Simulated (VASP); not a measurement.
## ZnSe: single-point calculation

The run: single-point calculation of ZnSe (I-4m2, 2 atoms in the cell). Method and program: DFT, plane waves, PAW, settings varied from a PBE run (VASP 6.6.1).

The structure was built on a prototype by a generator. The geometry comes from this level: r2SCAN (a point of a series of strains).

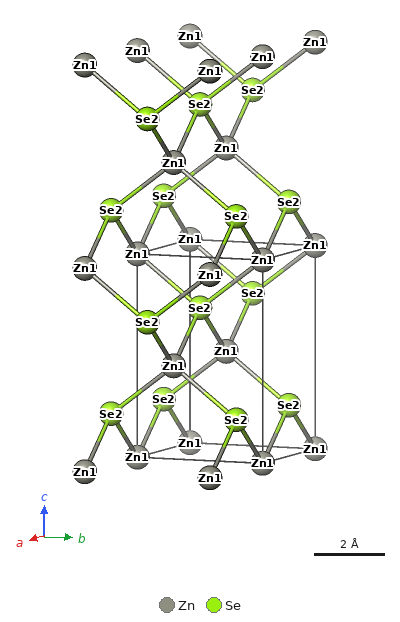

Figure 1. The structure (ball-and-stick view of the cell 2 times as large as that of the calculation, set on its symmetry axes, repeated 2 × 1 × 2, seen slightly off an axis; atoms are numbered from 1 in the order of the input).

INCAR:
```
ENCUT = 520.000000
SIGMA = 0.020000
EDIFF = 1.00e-07
GGA = PE
PREC = Accurate
IBRION = -1
ISIF = 2
ISMEAR = -1
NBANDS = 16
NSW = 0
LASPH = .TRUE.
LCHARG = .FALSE.
LWAVE = .FALSE.
LREAL = .FALSE.
ISPIN = 2
MAGMOM = 1 1
NELM = 65
```

KPOINTS:
```
KPOINTS created by Atomic Simulation Environment
0
Gamma
8 8 8
0 0 0
```

POSCAR:
```
Zn Se
 1.0000000000000000
     0.0000000000000000    2.7474480638999998    2.9296683481999999
     2.7474480638999998    0.0000000000000000    2.9296683481999999
     2.7474480638999998    2.7474480638999998    0.0000000000000000
 Zn  Se
   1   1
Cartesian
  0.0000000000000000  0.0000000000000000  0.0000000000000000
  1.3737240319499997  1.3737240319499997  1.4648341740999997
```

Run as:
```bash
mpirun -np 1 vasp_std
```

OSZICAR:
```
N       E                     dE             d eps       ncg     rms          rms(c)
DAV:   1     0.877678582674E+02    0.87768E+02   -0.88215E+03  3784   0.130E+03
DAV:   2    -0.502108478847E+00   -0.88270E+02   -0.82976E+02  4232   0.254E+02
DAV:   3    -0.583768140786E+01   -0.53356E+01   -0.53151E+01  4600   0.607E+01
DAV:   4    -0.587956673121E+01   -0.41885E-01   -0.41880E-01  4696   0.578E+00
DAV:   5    -0.587976027577E+01   -0.19354E-03   -0.19354E-03  4752   0.355E-01    0.894E+00
DAV:   6    -0.596282390598E+01   -0.83064E-01   -0.63540E-01  5328   0.244E+01    0.470E+00
DAV:   7    -0.598250052458E+01   -0.19677E-01   -0.16101E-01  4096   0.348E+00    0.247E+00
DAV:   8    -0.597990068991E+01    0.25998E-02   -0.21269E-02  4216   0.132E+00    0.932E-01
DAV:   9    -0.597963329048E+01    0.26740E-03   -0.15805E-03  4840   0.622E-01    0.333E-01
DAV:  10    -0.597965582759E+01   -0.22537E-04   -0.63130E-04  4552   0.285E-01    0.681E-02
DAV:  11    -0.597972028162E+01   -0.64454E-04   -0.11985E-04  4760   0.123E-01    0.394E-02
DAV:  12    -0.597975200530E+01   -0.31724E-04   -0.24693E-05  4616   0.411E-02    0.253E-02
DAV:  13    -0.597975767646E+01   -0.56712E-05   -0.77739E-06  4640   0.199E-02    0.439E-03
DAV:  14    -0.597975823856E+01   -0.56210E-06   -0.56993E-07  4600   0.897E-03    0.206E-03
DAV:  15    -0.597975852402E+01   -0.28546E-06   -0.28957E-07  4544   0.379E-03    0.874E-04
DAV:  16    -0.597975850887E+01    0.15149E-07   -0.45025E-08  3952   0.285E-03
   1 F= -.59797585E+01 E0= -.59797585E+01  d E =-.303179E-10  mag=     0.0000
```

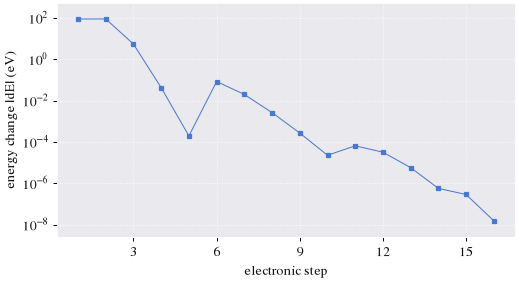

Figure 2. Convergence of the self-consistent field: energy change |dE| against the electronic step. It takes 16 electronic steps. The density is held fixed in the first few steps, and dE rises again when its update begins.

Parts of OUTCAR:
```
k-points           NKPTS =     59   k-points in BZ     NKDIM =     59   number of bands    NBANDS=     16

   NELECT =      18.0000    total number of electrons

   dimension x,y,z NGX =    30 NGY =   30 NGZ =   30
   dimension x,y,z NGXF=    60 NGYF=   60 NGZF=   60

  energy-cutoff  :      520.00
  volume of cell :       44.23
      direct lattice vectors                 reciprocal lattice vectors
     0.000000000  2.747448064  2.929668348    -0.181987062  0.181987062  0.170667782
     2.747448064  0.000000000  2.929668348     0.181987062 -0.181987062  0.170667782
     2.747448064  2.747448064  0.000000000     0.181987062  0.181987062 -0.170667782

 k-points in reciprocal lattice and weights: KPOINTS created by Atomic Simulation Env
   0.00000000  0.00000000  0.00000000       0.002
   0.12500000 -0.00000000  0.00000000       0.016
   0.25000000 -0.00000000  0.00000000       0.016
   0.37500000 -0.00000000  0.00000000       0.016
   0.50000000 -0.00000000  0.00000000       0.008
   0.12500000  0.12500000  0.00000000       0.004
   0.25000000  0.12500000  0.00000000       0.016
   0.37500000  0.12500000  0.00000000       0.016
   0.50000000  0.12500000  0.00000000       0.016
  -0.37500000  0.12500000  0.00000000       0.016
  -0.25000000  0.12500000  0.00000000       0.016
  -0.12500000  0.12500000  0.00000000       0.008
   0.25000000  0.25000000  0.00000000       0.004
   0.37500000  0.25000000  0.00000000       0.016
   0.50000000  0.25000000  0.00000000       0.016
  -0.37500000  0.25000000  0.00000000       0.016
  -0.25000000  0.25000000  0.00000000       0.008
   0.37500000  0.37500000  0.00000000       0.004
   0.50000000  0.37500000  0.00000000       0.016
  -0.37500000  0.37500000  0.00000000       0.008
   0.50000000  0.50000000  0.00000000       0.002
   0.12500000  0.00000000  0.12500000       0.008
   0.25000000  0.00000000  0.12500000       0.031
   0.37500000 -0.00000000  0.12500000       0.031
   0.50000000 -0.00000000  0.12500000       0.031
  -0.37500000  0.00000000  0.12500000       0.031
  -0.25000000  0.00000000  0.12500000       0.031
  -0.12500000  0.00000000  0.12500000       0.016
   0.37500000  0.25000000  0.12500000       0.016
   0.50000000  0.25000000  0.12500000       0.031
  -0.37500000  0.25000000  0.12500000       0.031
  -0.25000000  0.25000000  0.12500000       0.031
  -0.12500000  0.25000000  0.12500000       0.016
   0.50000000  0.37500000  0.12500000       0.016
  -0.37500000  0.37500000  0.12500000       0.031
  -0.25000000  0.37500000  0.12500000       0.016
  -0.37500000  0.50000000  0.12500000       0.008
   0.25000000  0.00000000  0.25000000       0.008
   0.37500000 -0.00000000  0.25000000       0.031
   0.50000000  0.00000000  0.25000000       0.031
  -0.37500000  0.00000000  0.25000000       0.031
  -0.25000000  0.00000000  0.25000000       0.016
   0.37500000  0.12500000  0.25000000       0.016
   0.50000000  0.12500000  0.25000000       0.031
  -0.37500000  0.12500000  0.25000000       0.016
  -0.37500000  0.37500000  0.25000000       0.016
  -0.25000000  0.37500000  0.25000000       0.031
  -0.12500000  0.37500000  0.25000000       0.016
  -0.25000000  0.50000000  0.25000000       0.008
   0.37500000  0.00000000  0.37500000       0.008
   0.50000000  0.00000000  0.37500000       0.031
  -0.37500000  0.00000000  0.37500000       0.016
   0.50000000  0.12500000  0.37500000       0.016
  -0.37500000  0.12500000  0.37500000       0.031
  -0.25000000  0.12500000  0.37500000       0.016
  -0.12500000  0.50000000  0.37500000       0.008
   0.50000000  0.00000000  0.50000000       0.004
  -0.37500000  0.12500000  0.50000000       0.008
  -0.25000000  0.25000000  0.50000000       0.004

 E-fermi :   2.3175

 k-point     1 :       0.0000    0.0000    0.0000
  band No.  band energies     occupation
      1     -11.5769      1.00000
      2      -4.8095      1.00000
      3      -4.7770      1.00000
      4      -4.7770      1.00000
      5      -4.4036      1.00000
      6      -4.3902      1.00000
      7       1.6750      1.00000
      8       1.9489      1.00000
      9       1.9489      1.00000
     10       3.2484      0.00000
     11       7.6727      0.00000
     12       7.6727      0.00000
     13       7.6935      0.00000
     14      11.8737      0.00000
     15      12.7249      0.00000
     16      13.9866      0.00000

 k-point     2 :       0.1250   -0.0000    0.0000
  band No.  band energies     occupation
      1     -11.4702      1.00000
      2      -4.7981      1.00000
      3      -4.7681      1.00000
      4      -4.7594      1.00000
      5      -4.4031      1.00000
      6      -4.3933      1.00000
      7       0.5124      1.00000
      8       1.5953      1.00000
      9       1.8097      1.00000
     10       4.2325      0.00000
     11       7.5572      0.00000
     12       7.9515      0.00000
     13       7.9956      0.00000
     14      12.0148      0.00000
     15      12.8357      0.00000
     16      13.0159      0.00000

 k-point     3 :       0.2500   -0.0000    0.0000
  band No.  band energies     occupation
      1     -11.1922      1.00000
      2      -4.7598      1.00000
      3      -4.7229      1.00000
      4      -4.7198      1.00000
      5      -4.3966      1.00000
      6      -4.3956      1.00000
      7      -1.2596      1.00000
      8       1.2101      1.00000
      9       1.5128      1.00000
     10       4.6626      0.00000
     11       8.0437      0.00000
     12       8.4360      0.00000
     13       8.6717      0.00000
     14      12.0231      0.00000
     15      12.5198      0.00000
     16      12.8825      0.00000

 k-point     4 :       0.3750   -0.0000    0.0000
  band No.  band energies     occupation
      1     -10.8782      1.00000
      2      -4.7264      1.00000
      3      -4.6868      1.00000
      4      -4.5378      1.00000
      5      -4.3914      1.00000
      6      -4.3745      1.00000
      7      -2.7501      1.00000
      8       0.8797      1.00000
      9       1.2555      1.00000
     10       4.4968      0.00000
     11       8.1186      0.00000
     12       8.5549      0.00000
     13      10.0293      0.00000
     14      12.3141      0.00000
     15      13.4081      0.00000
     16      13.7304      0.00000

 k-point     5 :       0.5000   -0.0000    0.0000
  band No.  band energies     occupation
      1     -10.7346      1.00000
      2      -4.7178      1.00000
      3      -4.6758      1.00000
      4      -4.3859      1.00000
      5      -4.3739      1.00000
      6      -4.2296      1.00000
      7      -3.5362      1.00000
      8       0.7533      1.00000
      9       1.1574      1.00000
     10       4.3977      0.00000
     11       8.0566      0.00000
     12       8.5092      0.00000
     13      10.5403      0.00000
     14      12.9198      0.00000
     15      14.8382      0.00000
     16      15.2222      0.00000

 [... the levels of 53 k-points are left out ...]

 k-point    59 :      -0.2500    0.2500    0.5000
  band No.  band energies     occupation
      1     -10.4084      1.00000
      2      -4.6559      1.00000
      3      -4.6019      1.00000
      4      -4.4620      1.00000
      5      -4.4243      1.00000
      6      -4.0612      1.00000
      7      -2.8372      1.00000
      8      -1.0587      1.00000
      9      -0.8905      1.00000
     10       7.0568      0.00000
     11       7.1792      0.00000
     12       8.3487      0.00000
     13       9.1352      0.00000
     14      14.4119      0.00000
     15      16.4896      0.00000
     16      16.5011      0.00000

  Total        1.4069777      1.4069777      0.7441680      0.0000000      0.0000000     -0.0000000
  in kB       50.9671524     50.9671524     26.9571607      0.0000000      0.0000000     -0.0000000
  external PRESSURE =      42.9638218 kB  Pullay stress =       0.0000000 kB

 POSITION                                       TOTAL-FORCE (eV/Angst)
 -----------------------------------------------------------------------------------
      0.00000      0.00000      0.00000        -0.000000     -0.000000     -0.000000
      1.37372      1.37372      1.46483         0.000000      0.000000      0.000000
 -----------------------------------------------------------------------------------
    total drift:                               -0.000001     -0.000001      0.000001

  FREE ENERGIE OF THE ION-ELECTRON SYSTEM (eV)
  ---------------------------------------------------
  free  energy   TOTEN  =        -5.9797585089 eV

  energy  without entropy=       -5.9797585088  energy(sigma->0) =       -5.97975851
```

Summary:

| quantity | value |
| --- | --- |
| outcome | converged |
| space group (tolerance 0.01 Å) | I-4m2 (119) |
| electrons treated | 18 |
| free energy | −5.9798 eV |
| Fermi energy | 2.317 eV |
| pressure | 4.30 GPa |
| largest force (length of the vector) | under 0.001 eV/Å |
| hardware | 1 CPU thread, shared host |
| wall time | 80 s |
| peak memory | 0.23 GiB |

Notes:

Settings chosen away from the usual ones: ISPIN = 2; MAGMOM = 1 1; NELM = 65.

Hardware: one MPI rank of Intel Xeon Platinum 8488C. The machine was shared with other jobs.
